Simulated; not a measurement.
# 2H-WSSe monolayer from above and from the side

2H-WSSe monolayer; a = 3.221 Å in the plane. This is the relaxed structure, by PBE with D3(BJ) dispersion.

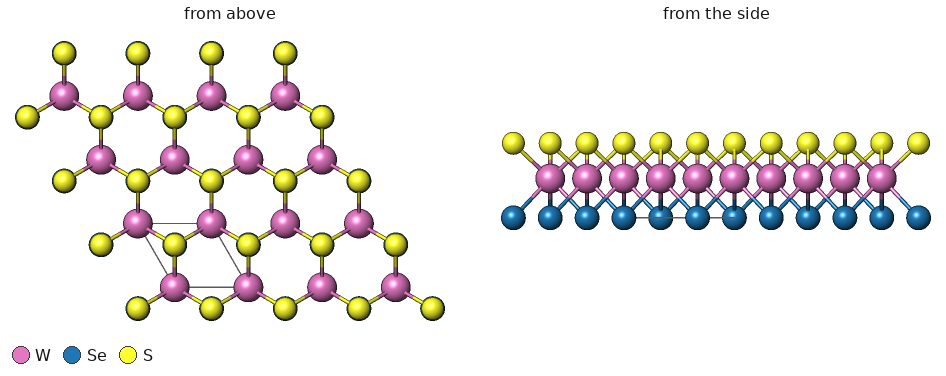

From bottom to top the planes hold Se, W, S, and the layer measures 3.26 Å from the lowest to the highest nuclei. Around each W lie three Se and three S, at the corners of a trigonal prism, 2.42–2.53 Å away. Seen from above, the lower neighbours of W hide right under the upper ones, as in any trigonal prism that stands upright.

Run time: 24 s on 4 threads of Arm Neoverse V1, shared host (cell relaxation, PBE-D3(BJ), WSeS, 3 atoms, k-mesh 12×12×1, cutoff 420 eV).
